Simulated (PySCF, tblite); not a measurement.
# C₂H₇As: metal-cation adducts, part 2 of 3

tblite 0.8.0 and PySCF 2.14.0. Atoms count from 0.

## Step 9: Single point (C₂H₇AgAs+): wB97X-D3(BJ)/def2-TZVP

Geometry: PBE0-D3(BJ)/def2-SVP.

The job: settings as JSON, then the geometry in Å.

```
{"job": {"kind": "sp", "xc": "wB97X", "basis": "def2-TZVP", "d3": "d3bj", "grid": 2}, "charge": 1, "multiplicity": 1}
C     -0.699430    -0.982743    -0.494908
As    -0.493027     0.767141     0.293358
C      1.340199     0.859539     0.895629
H      0.098598    -1.133637    -1.235562
H     -1.678930    -1.054909    -0.985640
H     -0.624763    -1.744730     0.292325
H     -0.505286     1.686442    -0.900261
H      2.004001     0.584026     0.064052
H      1.569761     1.880953     1.227421
H      1.483176     0.161546     1.731323
Ag    -2.211690     1.475446     1.943840
```

Standard output:

```text
coarse grid: 43208 points
cycle   1  E = -2461.5926117703  dE = -9.722e+00  |g| = 3.056e+00  |ddm| = 6.450e+00
cycle   2  E = -2432.3427536532  dE =  2.925e+01  |g| = 7.173e+00  |ddm| = 3.456e+01
cycle   3  E = -2461.9957298492  dE = -2.965e+01  |g| = 1.928e+00  |ddm| = 3.454e+01
cycle   4  E = -2462.9995535776  dE = -1.004e+00  |g| = 8.791e-01  |ddm| = 3.709e+00
cycle   5  E = -2463.1481407969  dE = -1.486e-01  |g| = 2.410e-01  |ddm| = 1.333e+00
cycle   6  E = -2463.1604803110  dE = -1.234e-02  |g| = 5.340e-02  |ddm| = 1.929e-01
cycle   7  E = -2463.1618858401  dE = -1.406e-03  |g| = 2.157e-02  |ddm| = 7.645e-02
cycle   8  E = -2463.1622309431  dE = -3.451e-04  |g| = 8.961e-03  |ddm| = 4.916e-02
cycle   9  E = -2463.1622698293  dE = -3.889e-05  |g| = 3.368e-03  |ddm| = 1.499e-02
cycle  10  E = -2463.1622796253  dE = -9.796e-06  |g| = 1.345e-03  |ddm| = 9.380e-03
final grid: 87536 points
cycle  11  E = -2463.1622125808  dE = -1.031e-06  |g| = 1.184e-03  |ddm| = 2.598e-03
cycle  12  E = -2463.1622128637  dE = -2.829e-07  |g| = 1.048e-03  |ddm| = 1.604e-03
cycle  13  E = -2463.1622130132  dE = -1.495e-07  |g| = 1.928e-04  |ddm| = 5.916e-04
cycle  14  E = -2463.1622130748  dE = -6.160e-08  |g| = 1.036e-04  |ddm| = 8.615e-04
cycle  15  E = -2463.1622130803  dE = -5.513e-09  |g| = 2.279e-05  |ddm| = 2.463e-04
converged SCF energy = -2463.1622130803
```

Wall time 25 s (1 thread of Arm Neoverse N1, shared host); peak memory 0.8 GiB.

## Step 10: Geometry optimisation with GFN2-xTB

This step treats C₂H₇AsLi+, `C[AsH]C.[Li+]`.

The job: settings as JSON, then the geometry in Å.

```
{"job": {"kind": "relax", "xc": "GFN2-xTB", "basis": "xTB"}, "charge": 1, "multiplicity": 1}
C     -1.460900    -0.178300     0.109600
As     0.013500     1.020800     0.562300
C      1.500700    -0.195500     0.032500
H     -1.359400    -0.605400    -0.902300
H     -2.419300     0.395100     0.156000
H     -1.552000    -0.976000     0.855900
H     -0.009100     1.812400    -0.731200
H      1.313800    -0.622900    -0.954700
H      2.437300     0.366600     0.005900
H      1.571600    -0.995000     0.778200
Li     0.231400     2.383700     2.766700
```

Standard output:

```text
step      E/eV     max force
  0    -274.56717    1.032
  1    -274.59345    0.400
  2    -274.60382    0.291
  3    -274.60823    0.261
  4    -274.61330    0.249
  5    -274.61698    0.264
  6    -274.62125    0.180
  7    -274.62376    0.165
  8    -274.62521    0.099
  9    -274.62614    0.102
 10    -274.62697    0.097
 11    -274.62749    0.063
 12    -274.62768    0.030
 13    -274.62776    0.022
 14    -274.62786    0.034
 15    -274.62800    0.037
 16    -274.62816    0.045
 17    -274.62829    0.045
 18    -274.62840    0.033
 19    -274.62850    0.032
 20    -274.62863    0.053
 21    -274.62878    0.058
 22    -274.62893    0.040
 23    -274.62905    0.035
 24    -274.62917    0.031
 25    -274.62928    0.039
 26    -274.62936    0.034
 27    -274.62942    0.020
 28    -274.62946    0.021
 29    -274.62951    0.024
 30    -274.62957    0.034
 31    -274.62963    0.029
 32    -274.62967    0.014
 33    -274.62968    0.011
 34    -274.62970    0.015
 35    -274.62972    0.018
 36    -274.62975    0.015
 37    -274.62976    0.009
```

The steps of the relaxation: (not every step is listed)

| step | energy from step 0 (eV) | largest force (eV/Å) |
| --- | --- | --- |
| 0 | 0.0000 | 1.0321 |
| 1 | -0.0263 | 0.3997 |
| 2 | -0.0367 | 0.2905 |
| 3 | -0.0411 | 0.2607 |
| 4 | -0.0461 | 0.2493 |
| 5 | -0.0498 | 0.2644 |
| 6 | -0.0541 | 0.1804 |
| 7 | -0.0566 | 0.1653 |
| 8 | -0.0580 | 0.0993 |
| 10 | -0.0598 | 0.0968 |
| 12 | -0.0605 | 0.0304 |
| 14 | -0.0607 | 0.0342 |
| 16 | -0.0610 | 0.0448 |
| 18 | -0.0612 | 0.0334 |
| 20 | -0.0615 | 0.0533 |
| 22 | -0.0618 | 0.0404 |
| 24 | -0.0620 | 0.0306 |
| 26 | -0.0622 | 0.0344 |
| 28 | -0.0623 | 0.0212 |
| 30 | -0.0624 | 0.0340 |
| 32 | -0.0625 | 0.0141 |
| 33 | -0.0625 | 0.0112 |
| 34 | -0.0625 | 0.0151 |
| 35 | -0.0626 | 0.0185 |
| 36 | -0.0626 | 0.0153 |
| 37 | -0.0626 | 0.0086 |

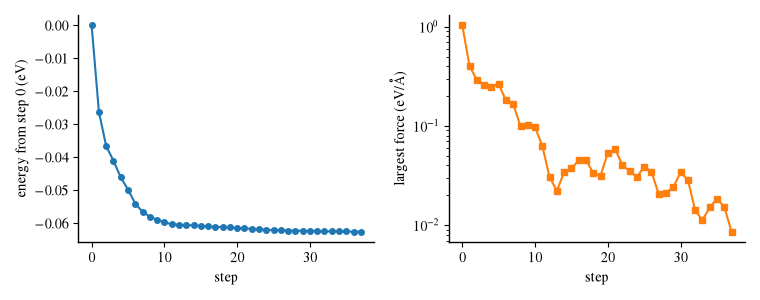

Energy and force, step by step.

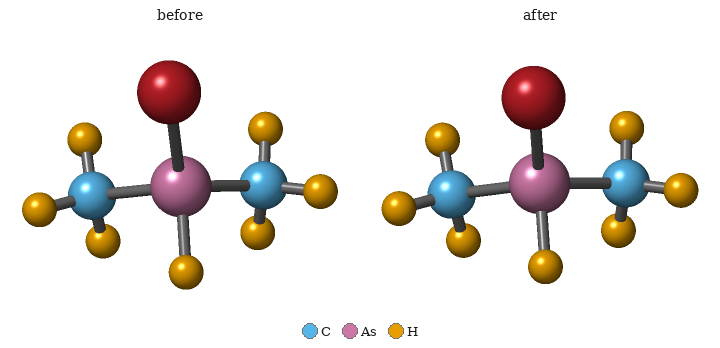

The geometry before (left) and after (right).

Distances of close pairs at the start and the end, largest changes first:

| bond | before (Å) | after (Å) | change (Å) |
| --- | --- | --- | --- |
| As1–Li10 | 2.601 | 2.496 | -0.104 |
| As1–C2 | 1.993 | 1.957 | -0.036 |
| C0–H4 | 1.118 | 1.092 | -0.026 |
| As1–H6 | 1.517 | 1.495 | -0.022 |
| C0–H3 | 1.103 | 1.093 | -0.010 |
| C0–As1 | 1.954 | 1.957 | +0.004 |
| C0–H5 | 1.096 | 1.093 | -0.003 |
| C2–H9 | 1.096 | 1.093 | -0.002 |

The end geometry stands in the next job.

## Step 11: Infrared spectrum with GFN2-xTB

The job: settings as JSON, then the geometry in Å.

```
{"job": {"kind": "ir", "xc": "GFN2-xTB", "basis": "xTB"}, "charge": 1, "multiplicity": 1}
C     -1.494211    -0.161246     0.131265
As     0.039100     0.968566     0.582669
C      1.515669    -0.193118     0.034868
H     -1.363737    -0.575669    -0.872065
H     -2.419977     0.416047     0.164404
H     -1.567014    -0.982867     0.848326
H      0.007460     1.813502    -0.649653
H      1.314358    -0.606497    -0.957279
H      2.453540     0.365192     0.007897
H      1.617512    -1.015102     0.748333
Li     0.164693     2.376796     2.640173
```

Standard output:

```text
mode    cm-1     km/mol
  1      80.3     58.78
  2      94.4     52.49
  3     152.4      0.01
  4     164.6      0.01
  5     217.8      3.67
  6     359.0     92.75
  7     580.7     27.97
  8     591.8     49.05
  9     651.6      0.01
 10     675.0     20.48
 11     770.2      6.71
 12     856.0    118.97
 13     880.4    142.64
 14     891.0     33.63
 15    1291.7      4.96
 16    1299.4      2.08
 17    1402.2      3.53
 18    1411.0      7.47
 19    1412.3     13.46
 20    1417.4      4.10
 21    1962.9    527.59
 22    2940.7      0.64
 23    2942.8      0.68
 24    2948.9      4.64
 25    2951.7     15.34
 26    2962.8      6.43
 27    2968.0      7.78
ZPE 208.610  H(298)-E 230.525  G(298)-E 127.102 kJ/mol  S 346.88 J/(mol K)
```

Which atoms move in the most intense modes:

| cm⁻¹ | km/mol | atoms |
| --- | --- | --- |
| 80 | 58.8 | Li10 62 %, As1 10 % |
| 94 | 52.5 | Li10 43 %, As1 23 % |
| 359 | 92.8 | Li10 92 % |
| 592 | 49.0 | C2 31 %, C0 28 %, As1 20 % |
| 856 | 119.0 | H7 20 %, H3 19 %, H8 17 %, H4 17 % |
| 880 | 142.6 | H6 26 %, H5 16 %, H9 16 % |
| 891 | 33.6 | H6 37 %, H9 14 %, H5 13 % |
| 1963 | 527.6 | H6 99 % |

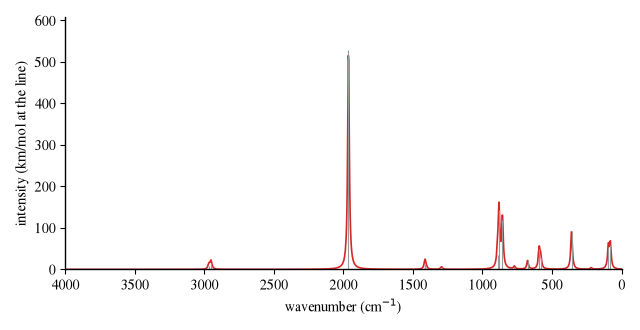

The infrared spectrum from these modes, unscaled. Lines are broadened to a width of 14 cm⁻¹ (Lorentzian).

## Step 12: Geometry optimisation at PBE0-D3(BJ)/def2-SVP

This step treats C2H7AsLi+, `C[AsH]C.[Li+]`.

Settings changed since step 11:

```diff
@@ -1,2 +1,2 @@
-{"job": {"kind": "ir", "xc": "GFN2-xTB", "basis": "xTB"}, "charge": 1, "multiplicity": 1}
+{"job": {"xc": "PBE0", "basis": "def2-SVP", "d3": "d3bj", "grid": 1, "kind": "geom"}, "charge": 1, "multiplicity": 1}
 C     -1.494211    -0.161246     0.131265
```

Standard output:

```text
step   0  E = -2322.90405633  max force = 0.012990
step   1  E = -2322.90537818  max force = 0.002440
step   2  E = -2322.90556498  max force = 0.001617
step   3  E = -2322.90558495  max force = 0.000704
step   4  E = -2322.90558560  max force = 0.000266
optimisation converged
```

It took 30 s on 1 thread of Arm Neoverse N1, shared host.

Step by step:

| step | energy from step 0 (eV) | largest force component (eV/Å) |
| --- | --- | --- |
| 0 | 0.0000 | 0.6680 |
| 1 | -0.0360 | 0.1255 |
| 2 | -0.0411 | 0.0831 |
| 3 | -0.0416 | 0.0362 |
| 4 | -0.0416 | 0.0137 |

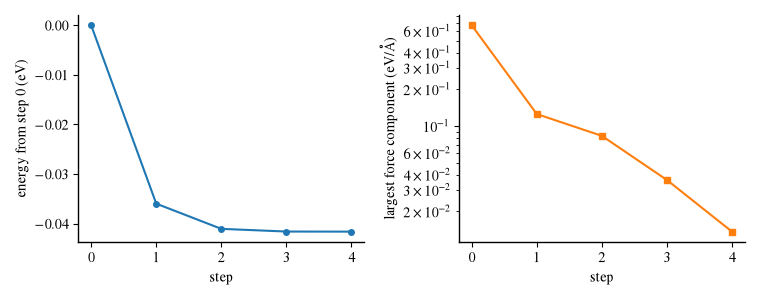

Energy and largest force along the relaxation.

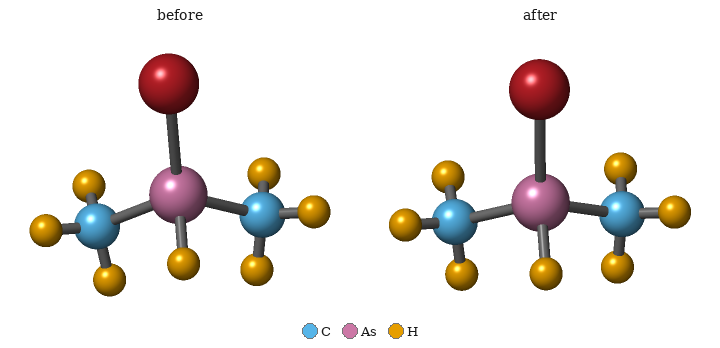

Before and after, at one scale.

Close pairs (by a distance rule), those that changed most:

| bond | before (Å) | after (Å) | change (Å) |
| --- | --- | --- | --- |
| As1–Li10 | 2.496 | 2.529 | +0.032 |
| As1–H6 | 1.495 | 1.511 | +0.016 |
| As1–C2 | 1.957 | 1.941 | -0.016 |
| C0–As1 | 1.957 | 1.942 | -0.015 |
| C0–H4 | 1.092 | 1.098 | +0.007 |
| C2–H8 | 1.092 | 1.098 | +0.006 |
| C0–H5 | 1.093 | 1.099 | +0.006 |
| C2–H9 | 1.093 | 1.099 | +0.005 |

The next job starts from the end point, and lists it.

| at the end point | value |
| --- | --- |
| point group (found at 0.08 Å tolerance) | Cs |
| rotational constants (GHz, main isotopes) | 5.593, 5.387, 3.222 |

## Step 13: Single point (C₂H₇AsLi+): wB97X-D3(BJ)/def2-TZVP

Geometry: PBE0-D3(BJ)/def2-SVP.

The job: settings as JSON, then the geometry in Å.

```
{"job": {"kind": "sp", "xc": "wB97X", "basis": "def2-TZVP", "d3": "d3bj", "grid": 2}, "charge": 1, "multiplicity": 1}
C     -1.486894    -0.223332     0.125738
As     0.005905     0.982555     0.425125
C      1.556492    -0.139534     0.101804
H     -1.375882    -0.723685    -0.845434
H     -2.429484     0.340304     0.140080
H     -1.505603    -0.976380     0.925451
H     -0.028163     1.793284    -0.849455
H      1.455821    -0.649156    -0.865675
H      2.465732     0.476511     0.097078
H      1.632216    -0.887061     0.903285
Li    -0.021930     2.407453     2.514204
```

Standard output:

```text
coarse grid: 40080 points
cycle   1  E = -2323.6436388027  dE = -4.530e-01  |g| = 4.295e-01  |ddm| = 2.318e+00
cycle   2  E = -2323.6603410102  dE = -1.670e-02  |g| = 3.704e-01  |ddm| = 4.379e-01
cycle   3  E = -2323.6711455888  dE = -1.080e-02  |g| = 2.751e-02  |ddm| = 1.735e-01
cycle   4  E = -2323.6716017756  dE = -4.562e-04  |g| = 5.951e-03  |ddm| = 6.973e-02
cycle   5  E = -2323.6716271357  dE = -2.536e-05  |g| = 2.165e-03  |ddm| = 1.450e-02
cycle   6  E = -2323.6716303662  dE = -3.230e-06  |g| = 5.972e-04  |ddm| = 5.718e-03
final grid: 83944 points
cycle   7  E = -2323.6717113479  dE = -2.160e-07  |g| = 3.973e-04  |ddm| = 1.623e-03
cycle   8  E = -2323.6717113892  dE = -4.125e-08  |g| = 3.040e-04  |ddm| = 6.303e-04
cycle   9  E = -2323.6717114130  dE = -2.380e-08  |g| = 4.497e-05  |ddm| = 2.131e-04
cycle  10  E = -2323.6717114155  dE = -2.532e-09  |g| = 2.709e-05  |ddm| = 1.792e-04
converged SCF energy = -2323.6717114155
```

Wall time 13 s (1 thread of Arm Neoverse N1, shared host); peak memory 0.64 GiB.

## Step 14: Optimising the geometry with GFN2-xTB

This step treats C₂H₇AsZn (+2), `C[AsH]C.[Zn+2]`.

The job: settings as JSON, then the geometry in Å.

```
{"job": {"kind": "relax", "xc": "GFN2-xTB", "basis": "xTB"}, "charge": 2, "multiplicity": 1}
C     -1.460900    -0.178300     0.109600
As     0.013500     1.020800     0.562300
C      1.500700    -0.195500     0.032500
H     -1.359400    -0.605400    -0.902300
H     -2.419300     0.395100     0.156000
H     -1.552000    -0.976000     0.855900
H     -0.009100     1.812400    -0.731200
H      1.313800    -0.622900    -0.954700
H      2.437300     0.366600     0.005900
H      1.571600    -0.995000     0.778200
Zn     0.226200     2.350300     2.713500
```

Standard output:

```text
step      E/eV     max force
  0    -262.76494    2.346
  1    -262.90548    1.786
  2    -263.06269    0.947
  3    -263.13879    0.866
  4    -263.20206    0.592
  5    -263.22813    0.559
  6    -263.25530    0.497
  7    -263.28240    0.464
  8    -263.30185    0.408
  9    -263.31578    0.375
 10    -263.32884    0.348
 11    -263.33939    0.320
 12    -263.34737    0.285
 13    -263.35374    0.188
 14    -263.35946    0.231
 15    -263.36490    0.194
 16    -263.36847    0.196
 17    -263.37048    0.129
 18    -263.37210    0.129
 19    -263.37411    0.146
 20    -263.37681    0.201
 21    -263.37978    0.209
 22    -263.38213    0.120
 23    -263.38346    0.086
 24    -263.38446    0.093
 25    -263.38586    0.130
 26    -263.38763    0.144
 27    -263.38925    0.105
 28    -263.39017    0.080
 29    -263.39065    0.062
 30    -263.39107    0.074
 31    -263.39159    0.070
 32    -263.39203    0.052
 33    -263.39226    0.029
 34    -263.39236    0.028
 35    -263.39248    0.032
 36    -263.39269    0.046
 37    -263.39301    0.060
 38    -263.39335    0.057
 39    -263.39358    0.033
 40    -263.39369    0.034
 41    -263.39378    0.032
 42    -263.39392    0.041
 43    -263.39414    0.058
 44    -263.39436    0.052
 45    -263.39447    0.025
 46    -263.39450    0.010
```

The steps of the relaxation: (not every step is listed)

| step | energy from step 0 (eV) | largest force (eV/Å) |
| --- | --- | --- |
| 0 | 0.0000 | 2.3463 |
| 1 | -0.1405 | 1.7858 |
| 2 | -0.2977 | 0.9466 |
| 3 | -0.3738 | 0.8665 |
| 4 | -0.4371 | 0.5918 |
| 5 | -0.4632 | 0.5591 |
| 6 | -0.4904 | 0.4972 |
| 7 | -0.5175 | 0.4642 |
| 8 | -0.5369 | 0.4079 |
| 11 | -0.5744 | 0.3195 |
| 14 | -0.5945 | 0.2314 |
| 17 | -0.6055 | 0.1293 |
| 20 | -0.6119 | 0.2008 |
| 23 | -0.6185 | 0.0863 |
| 26 | -0.6227 | 0.1440 |
| 29 | -0.6257 | 0.0616 |
| 32 | -0.6271 | 0.0516 |
| 35 | -0.6275 | 0.0322 |
| 38 | -0.6284 | 0.0568 |
| 41 | -0.6288 | 0.0322 |
| 42 | -0.6290 | 0.0407 |
| 43 | -0.6292 | 0.0579 |
| 44 | -0.6294 | 0.0517 |
| 45 | -0.6295 | 0.0255 |
| 46 | -0.6296 | 0.0102 |

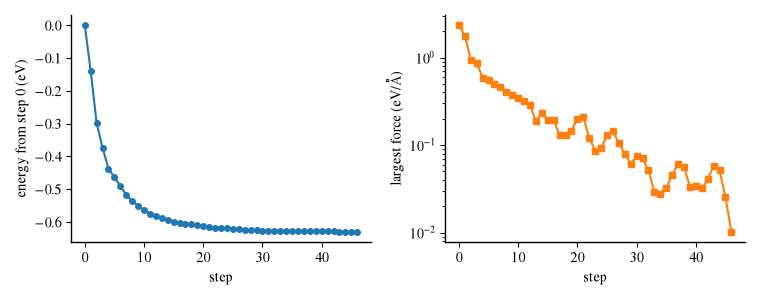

Energy and force, step by step.

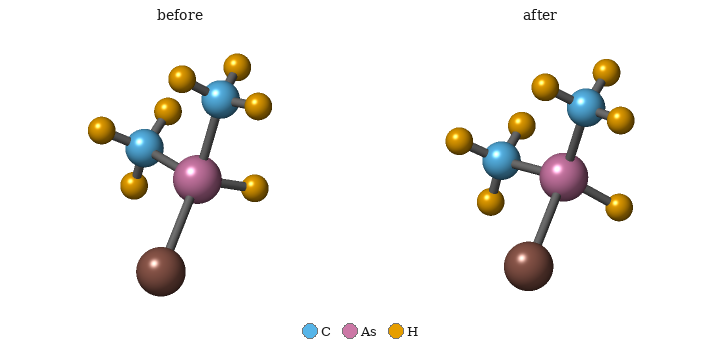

The geometry before (left) and after (right).

Close pairs (by a distance rule), those that changed most:

| bond | before (Å) | after (Å) | change (Å) |
| --- | --- | --- | --- |
| As1–C2 | 1.993 | 1.948 | -0.045 |
| As1–H6 | 1.517 | 1.487 | -0.029 |
| C0–H4 | 1.118 | 1.100 | -0.018 |
| C2–H7 | 1.092 | 1.108 | +0.016 |
| C2–H8 | 1.093 | 1.100 | +0.007 |
| As1–Zn10 | 2.538 | 2.544 | +0.006 |
| C0–As1 | 1.954 | 1.948 | -0.006 |
| C2–H9 | 1.096 | 1.101 | +0.005 |

The next job starts from the end point, and lists it.

## Step 15: Vibrational analysis with GFN2-xTB

The job: settings as JSON, then the geometry in Å.

```
{"job": {"kind": "ir", "xc": "GFN2-xTB", "basis": "xTB"}, "charge": 2, "multiplicity": 1}
C     -1.633874    -0.155541     0.173236
As     0.032060     0.850704     0.258397
C      1.664418    -0.194002     0.062059
H     -1.676651    -0.588437    -0.845471
H     -2.511482     0.492458     0.311954
H     -1.646704    -0.981054     0.901720
H      0.016655     2.023084    -0.656640
H      1.626734    -0.629363    -0.955985
H      2.565055     0.432684     0.138559
H      1.708977    -1.019853     0.788870
Zn     0.117006     2.141513     2.449082
```

Standard output:

```text
mode    cm-1     km/mol
  1     109.6      0.09
  2     123.0      4.23
  3     125.9      0.18
  4     142.8      2.37
  5     148.3      0.09
  6     158.7      1.14
  7     537.9     17.29
  8     560.3      3.24
  9     580.9      8.06
 10     599.1      8.19
 11     735.6      3.14
 12     795.4    187.11
 13     821.4     31.83
 14     840.8     71.13
 15    1235.2    103.64
 16    1241.7     64.86
 17    1268.6      5.17
 18    1280.9     58.16
 19    1288.7      8.62
 20    1301.3     37.78
 21    1988.3     20.12
 22    2782.2     40.91
 23    2788.3    110.28
 24    2855.9     87.73
 25    2863.2     62.78
 26    2875.1     52.94
 27    2881.9     15.35
ZPE 196.972  H(298)-E 220.363  G(298)-E 109.107 kJ/mol  S 373.15 J/(mol K)
```

The strongest bands and the atoms that carry them (share of the mass-weighted mode):

| cm⁻¹ | km/mol | atoms |
| --- | --- | --- |
| 795 | 187.1 | H7 23 %, H3 23 % |
| 841 | 71.1 | H4 21 %, H8 21 %, H5 16 %, H9 16 % |
| 1235 | 103.6 | H3 18 %, H4 17 %, H7 16 %, H8 15 % |
| 1242 | 64.9 | H7 18 %, H9 16 %, H3 16 %, H5 15 % |
| 1281 | 58.2 | H7 25 %, H3 25 %, H8 14 %, H4 14 % |
| 2788 | 110.3 | H3 59 %, H7 34 % |
| 2856 | 87.7 | H5 39 %, H9 36 %, H8 10 % |
| 2863 | 62.8 | H9 45 %, H5 44 % |

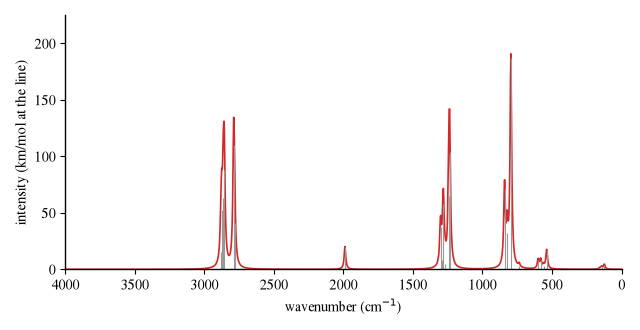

The infrared spectrum from these modes, unscaled. Lines are broadened to a width of 14 cm⁻¹ (Lorentzian).

## Step 16: Relaxing the molecule at PBE0-D3(BJ)/def2-SVP

This step treats C2H7AsZn (+2), `C[AsH]C.[Zn+2]`.

Settings changed since step 15:

```diff
@@ -1,2 +1,2 @@
-{"job": {"kind": "ir", "xc": "GFN2-xTB", "basis": "xTB"}, "charge": 2, "multiplicity": 1}
+{"job": {"xc": "PBE0", "basis": "def2-SVP", "d3": "d3bj", "grid": 1, "kind": "geom"}, "charge": 2, "multiplicity": 1}
 C     -1.633874    -0.155541     0.173236
```

Standard output:

```text
step   0  E = -4093.78530684  max force = 0.013471
step   1  E = -4093.78720409  max force = 0.006585
step   2  E = -4093.78754027  max force = 0.002138
step   3  E = -4093.78760397  max force = 0.000733
step   4  E = -4093.78761900  max force = 0.000481
step   5  E = -4093.78762336  max force = 0.000193
optimisation converged
```

Wall time 70 s (1 thread of Arm Neoverse N1, shared host); peak memory 0.65 GiB.

Step by step:

| step | energy from step 0 (eV) | largest force component (eV/Å) |
| --- | --- | --- |
| 0 | 0.0000 | 0.6927 |
| 1 | -0.0516 | 0.3386 |
| 2 | -0.0608 | 0.1099 |
| 3 | -0.0625 | 0.0377 |
| 4 | -0.0629 | 0.0247 |
| 5 | -0.0630 | 0.0099 |

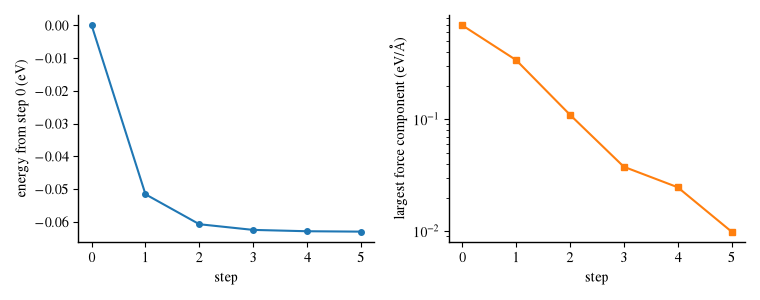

Energy and force, step by step.

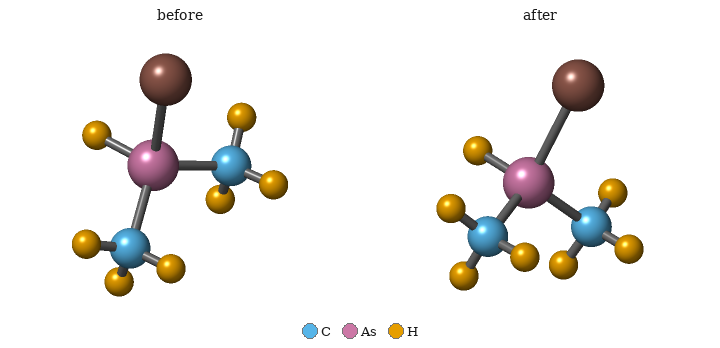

The geometry before (left) and after (right).

Close pairs (by a distance rule), those that changed most:

| bond | before (Å) | after (Å) | change (Å) |
| --- | --- | --- | --- |
| As1–Zn10 | 2.544 | 2.482 | -0.062 |
| As1–C2 | 1.948 | 1.915 | -0.033 |
| C0–As1 | 1.948 | 1.916 | -0.032 |
| As1–H6 | 1.487 | 1.507 | +0.020 |
| C2–H7 | 1.108 | 1.106 | -0.002 |
| C0–H3 | 1.108 | 1.106 | -0.002 |
| C0–H5 | 1.101 | 1.099 | -0.002 |
| C2–H9 | 1.101 | 1.100 | -0.002 |

The next job starts from the end point, and lists it.

| at the end point | value |
| --- | --- |
| rotational constants (GHz, main isotopes) | 4.908, 1.569, 1.298 |

[end of part 2 of 3]
